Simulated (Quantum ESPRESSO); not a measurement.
# AlN layers in GaN along [001], stepped through the number of AlN bilayers, part 2 of 3

Aim: how the results for AlN layers in GaN along [001] change with the number of AlN bilayers.

Quantum ESPRESSO 7.5; plane-wave DFT, LDA, PseudoDojo norm-conserving pseudopotentials.

So far: Set-up; Ground state, 1.

**3. The open system, 1**

Level of this step: transmission by pwcond, lead and junction from one cell; plane-wave DFT, LDA, PseudoDojo norm-conserving pseudopotentials (Quantum ESPRESSO).

pwcond matches the states layer by layer and gives T.

Contents of m0.cond.in:

```
&inputcond
  outdir = './out'
  prefixt = 'm0.scf'
  tran_file = 'm0.cond.dat'
  bdl = 1.4142135624
  bds = 7.0279420688
  ikind = 1
  ewind = 4.0
  epsproj = 1e-05
  nz1 = 7
  energy0 = 2.8
  denergy = -0.05
/
1
  0.00000000 0.00000000 1.00000000
81
```

Run with:

```console
$ OMP_NUM_THREADS=1 mpirun -n 8 pwcond.x -in m0.cond.in > m0.cond.out
```

Output:

```text
[banner, memory and clock lines left out]
Program PWCOND v.7.5 starts

          URL

     ./out/m0.scf.save/

     IMPORTANT: XC functional enforced from input :
     Exchange-correlation= PW
                           (   1   4   0   0   0   0   0)
     Any further DFT definition will be discarded
     Please, verify this is what you really want

     Reading collected, re-writing distributed wavefunctions

===== INPUT FILE containing all the regions =====

     GEOMETRY:

     lattice parameter (alat)  =       5.9703  a.u.
     the volume                =    1495.6131 (a.u.)^3
     the cross section         =      35.6446 (a.u.)^2
     l of the unit cell        =       7.0279 (alat)
     number of atoms/cell      =           20
     number of atomic types    =            3

     crystal axes: (cart. coord. in units of alat)
               a(1) = (  1.0000  0.0000  0.0000 )
               a(2) = (  0.0000  1.0000  0.0000 )
               a(3) = (  0.0000  0.0000  7.0279 )

   Cartesian axes

     site n.     atom                  positions (alat units)
          1        Ga     tau(  1)=(  0.0000  0.0000  7.0279  )
          2        N      tau(  2)=(  0.5000  0.0000  0.3536  )
          3        Ga     tau(  3)=(  0.5000  0.5000  0.7071  )
          4        N      tau(  4)=(  0.0000  0.5000  1.0607  )
          5        Ga     tau(  5)=(  0.0000  0.0000  1.4142  )
          6        N      tau(  6)=(  0.5000  0.0000  1.7678  )
          7        Ga     tau(  7)=(  0.5000  0.5000  2.1213  )
          8        N      tau(  8)=(  0.0000  0.5000  2.4749  )
          9        Al     tau(  9)=(  0.0000  0.0000  2.8284  )
         10        N      tau( 10)=(  0.5000  0.0000  3.1604  )
         11        Ga     tau( 11)=(  0.5000  0.5000  3.4924  )
         12        N      tau( 12)=(  0.0000  0.5000  3.8460  )
         13        Ga     tau( 13)=(  0.0000  0.0000  4.1995  )
         14        N      tau( 14)=(  0.5000  0.0000  4.5531  )
         15        Ga     tau( 15)=(  0.5000  0.5000  4.9066  )
         16        N      tau( 16)=(  0.0000  0.5000  5.2602  )
         17        Ga     tau( 17)=(  0.0000  0.0000  5.6137  )
         18        N      tau( 18)=(  0.5000  0.0000  5.9673  )
         19        Ga     tau( 19)=(  0.5000  0.5000  6.3208  )
         20        N      tau( 20)=(  0.0000  0.5000  6.6744  )

     nr1s                      =           30
     nr2s                      =           30
     nr3s                      =          216
     nr1sx                     =           30
     nr2sx                     =           30
     nr3sx                     =          216
     nr1                       =           30
     nr2                       =           30
     nr3                       =          216
     nr1x                      =           30
     nr2x                      =           30
     nr3x                      =          216

 _______________________________
  Radii of nonlocal spheres:

     type       ibeta     ang. mom.          radius (alat units)
       Ga         1         0                    0.2780
       Ga         2         0                    0.2780
       Ga         3         1                    0.2948
       Ga         4         1                    0.2948
       Ga         5         2                    0.3149
       Ga         6         2                    0.3199
       N          1         0                    0.1976
       N          2         0                    0.2027
       N          3         1                    0.2244
       N          4         1                    0.2261
       Al         1         0                    0.2948
       Al         2         0                    0.2981
       Al         3         1                    0.2981
       Al         4         1                    0.2981
       Al         5         2                    0.2881
       Al         6         2                    0.2914
----- General information -----

--- T calc. with identical leads (ikind=1) ---

     nrx                       =           30
     nry                       =           30
     nz1                       =            7

     energy0               =         2.8E+00
     denergy               =        -5.0E-02
     nenergy               =         81
     ecut2d                =         6.1E+01
     ewind                 =         4.0E+00
     epsproj               =         1.0E-05

     number of k_|| points=    1
                       cryst. coord.
        k(    1) = (   0.0000000   0.0000000), wk =   1.0000000
----- Information about left/right lead -----

     nocros                   =           18
     noins                    =           34
     norb                     =           70
     norbf                    =          226
     nrz                      =           43

      iorb      type   ibeta   ang. mom.   m       position (alat)
        1        1       1        0        1   taunew(   1)=(  0.0000  0.0000  0.0000)
        2        1       2        0        1   taunew(   2)=(  0.0000  0.0000  0.0000)
        3        1       3        1        1   taunew(   3)=(  0.0000  0.0000  0.0000)
        4        1       3        1        2   taunew(   4)=(  0.0000  0.0000  0.0000)
        5        1       3        1        3   taunew(   5)=(  0.0000  0.0000  0.0000)
        6        1       4        1        1   taunew(   6)=(  0.0000  0.0000  0.0000)
        7        1       4        1        2   taunew(   7)=(  0.0000  0.0000  0.0000)
        8        1       4        1        3   taunew(   8)=(  0.0000  0.0000  0.0000)
        9        1       5        2        1   taunew(   9)=(  0.0000  0.0000  0.0000)
       10        1       5        2        2   taunew(  10)=(  0.0000  0.0000  0.0000)
       11        1       5        2        3   taunew(  11)=(  0.0000  0.0000  0.0000)
       12        1       5        2        4   taunew(  12)=(  0.0000  0.0000  0.0000)
       13        1       5        2        5   taunew(  13)=(  0.0000  0.0000  0.0000)
       14        1       6        2        1   taunew(  14)=(  0.0000  0.0000  0.0000)
       15        1       6        2        2   taunew(  15)=(  0.0000  0.0000  0.0000)
       16        1       6        2        3   taunew(  16)=(  0.0000  0.0000  0.0000)
       17        1       6        2        4   taunew(  17)=(  0.0000  0.0000  0.0000)
       18        1       6        2        5   taunew(  18)=(  0.0000  0.0000  0.0000)
       19        2       1        0        1   taunew(  19)=(  0.5000  0.0000  0.3536)
       20        2       2        0        1   taunew(  20)=(  0.5000  0.0000  0.3536)
       21        2       3        1        1   taunew(  21)=(  0.5000  0.0000  0.3536)
[...]
---  E-Ef =    2.7500000  k =    0.0000000   0.0000000
---  ie =          2  ik =          1
 Nchannels of the left tip =            1
 Right moving states:
   k1(2pi/a)   k2(2pi/a)   E-Ef (eV)
   0.1543351   0.0000000   2.7500000
 Left moving states:
   k1(2pi/a)   k2(2pi/a)   E-Ef (eV)
  -0.1543351   0.0000000   2.7500000

 to transmit
 Band j to band i transmissions and reflections:
    j         i     |T_ij|^2    |R_ij|^2

    1 -->     1     0.88865     0.11135
   Total T_j, R_j =    0.88865  0.11135

E-Ef(ev), T(x2 spins) =    2.7500000   1.7772937
---  E-Ef =    2.7000000  k =    0.0000000   0.0000000
---  ie =          3  ik =          1
 Nchannels of the left tip =            1
 Right moving states:
   k1(2pi/a)   k2(2pi/a)   E-Ef (eV)
   0.1474524   0.0000000   2.7000000
 Left moving states:
   k1(2pi/a)   k2(2pi/a)   E-Ef (eV)
  -0.1474524   0.0000000   2.7000000

 to transmit
 Band j to band i transmissions and reflections:
    j         i     |T_ij|^2    |R_ij|^2

    1 -->     1     0.88320     0.11680
   Total T_j, R_j =    0.88320  0.11680

E-Ef(ev), T(x2 spins) =    2.7000000   1.7664083
[... further energies and points left out ...]
---  E-Ef =   -1.1000000  k =    0.0000000   0.0000000
---  ie =         79  ik =          1
 Nchannels of the left tip =            3
 Right moving states:
   k1(2pi/a)   k2(2pi/a)   E-Ef (eV)
  -0.2518984   0.0000000  -1.1000000
  -0.4228941   0.0000000  -1.1000000
  -0.4250795   0.0000000  -1.1000000
 Left moving states:
   k1(2pi/a)   k2(2pi/a)   E-Ef (eV)
   0.2519008   0.0000000  -1.1000000
   0.4228941   0.0000000  -1.1000000
   0.4250796   0.0000000  -1.1000000

 to transmit
 Band j to band i transmissions and reflections:
    j         i     |T_ij|^2    |R_ij|^2

    1 -->     1     0.73949     0.26051
    1 -->     2     0.00000     0.00000
    1 -->     3     0.00000     0.00000
   Total T_j, R_j =    0.73949  0.26051

    2 -->     1     0.00000     0.00000
    2 -->     2     0.56947     0.43053
    2 -->     3     0.00000     0.00000
   Total T_j, R_j =    0.56947  0.43053

    3 -->     1     0.00000     0.00000
    3 -->     2     0.00000     0.00000
    3 -->     3     0.63467     0.36533
   Total T_j, R_j =    0.63467  0.36533

E-Ef(ev), T(x2 spins) =   -1.1000000   3.8872516
---  E-Ef =   -1.1500000  k =    0.0000000   0.0000000
---  ie =         80  ik =          1
 Nchannels of the left tip =            3
 Right moving states:
   k1(2pi/a)   k2(2pi/a)   E-Ef (eV)
  -0.2584304   0.0000000  -1.1500000
  -0.4341410   0.0000000  -1.1500000
  -0.4362701   0.0000000  -1.1500000
 Left moving states:
   k1(2pi/a)   k2(2pi/a)   E-Ef (eV)
   0.2584329   0.0000000  -1.1500000
   0.4341410   0.0000000  -1.1500000
   0.4362701   0.0000000  -1.1500000

 to transmit
 Band j to band i transmissions and reflections:
    j         i     |T_ij|^2    |R_ij|^2

    1 -->     1     0.73890     0.26110
    1 -->     2     0.00000     0.00000
    1 -->     3     0.00000     0.00000
   Total T_j, R_j =    0.73890  0.26110

    2 -->     1     0.00000     0.00000
    2 -->     2     0.58057     0.41943
    2 -->     3     0.00000     0.00000
   Total T_j, R_j =    0.58057  0.41943

    3 -->     1     0.00000     0.00000
    3 -->     2     0.00000     0.00000
    3 -->     3     0.64749     0.35251
   Total T_j, R_j =    0.64749  0.35251

E-Ef(ev), T(x2 spins) =   -1.1500000   3.9339140
---  E-Ef =   -1.2000000  k =    0.0000000   0.0000000
---  ie =         81  ik =          1
 Nchannels of the left tip =            3
 Right moving states:
   k1(2pi/a)   k2(2pi/a)   E-Ef (eV)
  -0.2649529   0.0000000  -1.2000000
  -0.4454234   0.0000000  -1.2000000
  -0.4474725   0.0000000  -1.2000000
 Left moving states:
   k1(2pi/a)   k2(2pi/a)   E-Ef (eV)
   0.2649554   0.0000000  -1.2000000
   0.4454234   0.0000000  -1.2000000
   0.4474726   0.0000000  -1.2000000

 to transmit
 Band j to band i transmissions and reflections:
    j         i     |T_ij|^2    |R_ij|^2

    1 -->     1     0.73832     0.26168
    1 -->     2     0.00000     0.00000
    1 -->     3     0.00000     0.00000
   Total T_j, R_j =    0.73832  0.26168

    2 -->     1     0.00000     0.00000
    2 -->     2     0.59437     0.40563
    2 -->     3     0.00000     0.00000
   Total T_j, R_j =    0.59437  0.40563

    3 -->     1     0.00000     0.00000
    3 -->     2     0.00000     0.00000
    3 -->     3     0.66113     0.33887
   Total T_j, R_j =    0.66113  0.33887

E-Ef(ev), T(x2 spins) =   -1.2000000   3.9876628
   T_tot     2.80000      0.17872E+01
   T_tot     2.75000      0.17773E+01
   T_tot     2.70000      0.17664E+01
   T_tot     2.65000      0.17544E+01
   T_tot     2.60000      0.17410E+01
   T_tot     2.55000      0.17261E+01
   T_tot     2.50000      0.17091E+01
   T_tot     2.45000      0.16896E+01
   T_tot     2.40000      0.16668E+01
   T_tot     2.35000      0.16393E+01
   T_tot     2.30000      0.16053E+01
   T_tot     2.25000      0.15613E+01
   T_tot     2.20000      0.15013E+01
   T_tot     2.15000      0.14132E+01
   T_tot     2.10000      0.12682E+01
   T_tot     2.05000      0.97949E+00
   T_tot     2.00000      0.10427E+00
   T_tot     1.95000      0.00000E+00
   T_tot     1.90000      0.00000E+00
   T_tot     1.85000      0.00000E+00
   T_tot     1.80000      0.00000E+00
   T_tot     1.75000      0.00000E+00
   T_tot     1.70000      0.00000E+00
   T_tot     1.65000      0.00000E+00
   T_tot     1.60000      0.00000E+00
   T_tot     1.55000      0.00000E+00
   T_tot     1.50000      0.00000E+00
   T_tot     1.45000      0.00000E+00
   T_tot     1.40000      0.00000E+00
   T_tot     1.35000      0.00000E+00
   T_tot     1.30000      0.00000E+00
   T_tot     1.25000      0.00000E+00
   T_tot     1.20000      0.00000E+00
   T_tot     1.15000      0.00000E+00
   T_tot     1.10000      0.00000E+00
   T_tot     1.05000      0.00000E+00
   T_tot     1.00000      0.00000E+00
   T_tot     0.95000      0.00000E+00
   T_tot     0.90000      0.00000E+00
   T_tot     0.85000      0.00000E+00
   T_tot     0.80000      0.00000E+00
   T_tot     0.75000      0.00000E+00
   T_tot     0.70000      0.00000E+00
   T_tot     0.65000      0.00000E+00
   T_tot     0.60000      0.00000E+00
   T_tot     0.55000      0.00000E+00
   T_tot     0.50000      0.00000E+00
   T_tot     0.45000      0.00000E+00
   T_tot     0.40000      0.00000E+00
   T_tot     0.35000      0.23301E+00
   T_tot     0.30000      0.80272E+00
   T_tot     0.25000      0.10556E+01
   T_tot     0.20000      0.11962E+01
   T_tot     0.15000      0.12841E+01
   T_tot     0.10000      0.15406E+01
   T_tot     0.05000      0.18520E+01
   T_tot    -0.00000      0.21300E+01
   T_tot    -0.05000      0.23623E+01
   T_tot    -0.10000      0.25520E+01
   T_tot    -0.15000      0.27082E+01
   T_tot    -0.20000      0.28397E+01
   T_tot    -0.25000      0.29536E+01
   T_tot    -0.30000      0.30543E+01
   T_tot    -0.35000      0.31448E+01
   T_tot    -0.40000      0.32265E+01
   T_tot    -0.45000      0.33006E+01
   T_tot    -0.50000      0.33676E+01
   T_tot    -0.55000      0.34281E+01
   T_tot    -0.60000      0.34826E+01
   T_tot    -0.65000      0.35319E+01
   T_tot    -0.70000      0.35768E+01
   T_tot    -0.75000      0.36182E+01
   T_tot    -0.80000      0.36571E+01
   T_tot    -0.85000      0.36944E+01
   T_tot    -0.90000      0.37310E+01
   T_tot    -0.95000      0.37677E+01
   T_tot    -1.00000      0.38055E+01
   T_tot    -1.05000      0.38449E+01
   T_tot    -1.10000      0.38873E+01
   T_tot    -1.15000      0.39339E+01
   T_tot    -1.20000      0.39877E+01

Note: The following floating-point exceptions are signalling: IEEE_UNDERFLOW_FLAG
Note: The following floating-point exceptions are signalling: IEEE_UNDERFLOW_FLAG
Note: The following floating-point exceptions are signalling: IEEE_UNDERFLOW_FLAG
Note: The following floating-point exceptions are signalling: IEEE_UNDERFLOW_FLAG
Note: The following floating-point exceptions are signalling: IEEE_UNDERFLOW_FLAG
Note: The following floating-point exceptions are signalling: IEEE_UNDERFLOW_FLAG
Note: The following floating-point exceptions are signalling: IEEE_UNDERFLOW_FLAG
Note: The following floating-point exceptions are signalling: IEEE_UNDERFLOW_FLAG
```

Wall time 2.5 min (8 MPI ranks of Arm Neoverse N1, shared host); peak memory 0.54 GiB; 20 min of CPU time.

Per spin; at the zone centre across the current. The open channels by energy, zero at the highest filled level of the cell:

```
energy (eV)  open channels
     -1.000              3
     -0.500              3
      0.000              3
      0.500              0
      1.000              0
      1.500              0
      2.000              1
      2.500              1
```

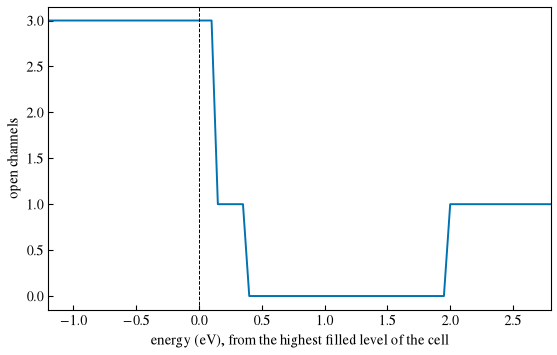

Open channels against energy.

Per spin; at the zone centre across the current. Table of transmission by energy, zero at the highest filled level of the cell:

```
energy (eV)  transmission
     -1.200          1.99
     -1.000          1.90
     -0.800          1.83
     -0.600          1.74
     -0.400          1.61
     -0.200          1.42
      0.000          1.06
      0.200         0.598
      0.400             0
      0.600             0
      0.800             0
      1.000             0
      1.200             0
      1.400             0
      1.600             0
      1.800             0
      2.000        0.0521
      2.200         0.751
      2.400         0.833
      2.600         0.871
      2.800         0.894
```

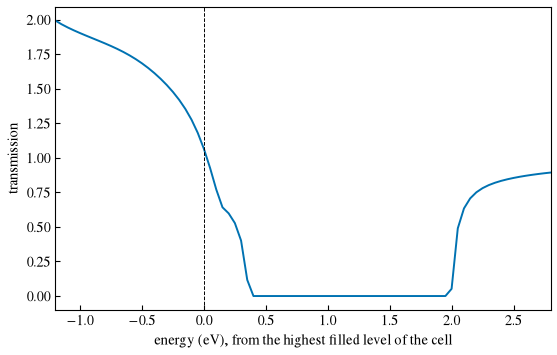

Transmission against energy.

**4. Self-consistent run, 2**

System of this step: 2 bilayers of AlN in GaN(001). The cell holds 20 atoms: 8 Ga, 10 N and 2 Al. Cell: a = 3.159 Å, b = 3.159 Å, c = 22.068 Å, α = 90.0°, β = 90.0°, γ = 90.0°. The structure's axis is c.

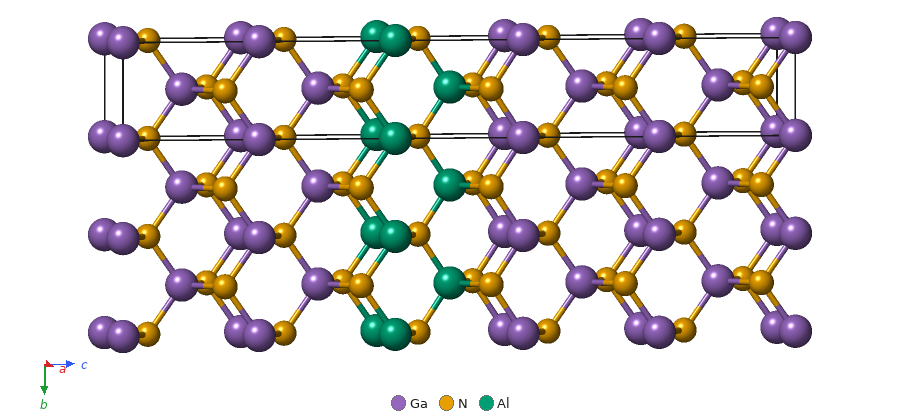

The cell of this step (gallium purple, nitrogen orange, aluminium teal). 1×3×1 cells are drawn. Some periodic images of atoms are drawn too.

Contents of m1.scf.in:

```
&control
  prefix = 'm1.scf'
  outdir = './out'
  pseudo_dir = './pseudo'
  calculation = 'scf'
  tprnfor = .true.
/
&system
  ibrav = 0
  nat = 20
  ntyp = 3
  ecutwfc = 61
  ecutrho = 244
  occupations = 'fixed'
  nbnd = 84
/
&electrons
  conv_thr = 1e-08
  mixing_beta = 0.4
  electron_maxstep = 120
/
ATOMIC_SPECIES
  Ga  69.7230  Ga.dojo-sr-lda-0.4.1-standard.upf
  N   14.0070  N.dojo-sr-lda-0.4.1-standard.upf
  Al  26.9815  Al.dojo-sr-lda-0.4.1-standard.upf
CELL_PARAMETERS angstrom
  3.15935309834149 0.00000000000000 0.00000000000000
  0.00000000000000 3.15935309834149 0.00000000000000
  0.00000000000000 0.00000000000000 22.06750109890110
ATOMIC_POSITIONS crystal
  Ga  0.000000000000 0.000000000000 0.000000000000
  N   0.500000000000 0.000000000000 0.050617421293
  Ga  0.500000000000 0.500000000000 0.101234842585
  N   0.000000000000 0.500000000000 0.151852263878
  Ga  0.000000000000 0.000000000000 0.202469685171
  N   0.500000000000 0.000000000000 0.253087106463
  Ga  0.500000000000 0.500000000000 0.303704527756
  N   0.000000000000 0.500000000000 0.354321949049
  Al  0.000000000000 0.000000000000 0.404939370342
  N   0.500000000000 0.000000000000 0.452469685171
  Al  0.500000000000 0.500000000000 0.500000000000
  N   0.000000000000 0.500000000000 0.547530314829
  Ga  0.000000000000 0.000000000000 0.595060629658
  N   0.500000000000 0.000000000000 0.645678050951
  Ga  0.500000000000 0.500000000000 0.696295472244
  N   0.000000000000 0.500000000000 0.746912893537
  Ga  0.000000000000 0.000000000000 0.797530314829
  N   0.500000000000 0.000000000000 0.848147736122
  Ga  0.500000000000 0.500000000000 0.898765157415
  N   0.000000000000 0.500000000000 0.949382578707
K_POINTS automatic
  6 6 1 0 0 0
```

Run with:

```console
$ OMP_NUM_THREADS=1 mpirun -n 8 pw.x -nk 2 -in m1.scf.in > m1.scf.out
```

Output:

```text
[banner, memory and clock lines left out]
Program PWSCF v.7.5 starts
[...]
Message from routine setup:
[...]
number of electrons       =       160.00
     number of Kohn-Sham states=           84
     kinetic-energy cutoff     =      61.0000  Ry
     charge density cutoff     =     244.0000  Ry
[...]
number of k points=    16
[...]
Dense  grid:    95543 G-vectors     FFT dimensions: (  30,  30, 216)
[...]
Starting wfcs are  120 randomized atomic wfcs
[...]
estimated scf accuracy    <       5.18994218 Ry
[...]
estimated scf accuracy    <       0.14942409 Ry
[...]
estimated scf accuracy    <       0.05381937 Ry
[...]
estimated scf accuracy    <       0.02233438 Ry
[...]
estimated scf accuracy    <       0.00759220 Ry
[...]
estimated scf accuracy    <       0.00007757 Ry
[...]
estimated scf accuracy    <       0.00036984 Ry
[...]
estimated scf accuracy    <       0.00000359 Ry
[...]
estimated scf accuracy    <       0.00001657 Ry
[...]
estimated scf accuracy    <       0.00000267 Ry
[...]
estimated scf accuracy    <       0.00000027 Ry
[...]
estimated scf accuracy    <       0.00000003 Ry
[...]
highest occupied, lowest unoccupied level (ev):    10.0244   12.1965
!    total energy              =   -1439.43531373 Ry
     estimated scf accuracy    <          3.1E-09 Ry
[...]
one-electron contribution =    -963.24376173 Ry
     hartree contribution      =     628.18152790 Ry
     xc contribution           =    -395.66330523 Ry
     ewald contribution        =    -708.70977468 Ry
     convergence has been achieved in  13 iterations
[...]
Total force =     0.080529     Total SCF correction =     0.000084
[...]
```

It took 2.1 min on 8 MPI ranks; peak memory 0.94 GiB; 16 min of CPU time.

This step gave:

- free energy: -19584.5151 eV
- valence top, on the run's zero: 10.02 eV
- conduction bottom, on the run's zero: 12.20 eV
- gap by band count: 2.172 eV

(Part 2 of 3 ends here.)

[Logs are printed without paths, hosts, clocks, repeated set-up lines and the standing remarks that a program may print on its own settings, such as how far it seeks lower states.]

[Hosts, paths, dates, database ids (printed as entryN), source tags and the programs' standing remarks are cut or masked in the printed files.]

[Maps of the electrostatic potential energy from the unnamed code leave out the sawtooth potential of an applied field or a dipole correction, so their vacuum need not be flat; planar profiles and work functions include it.]
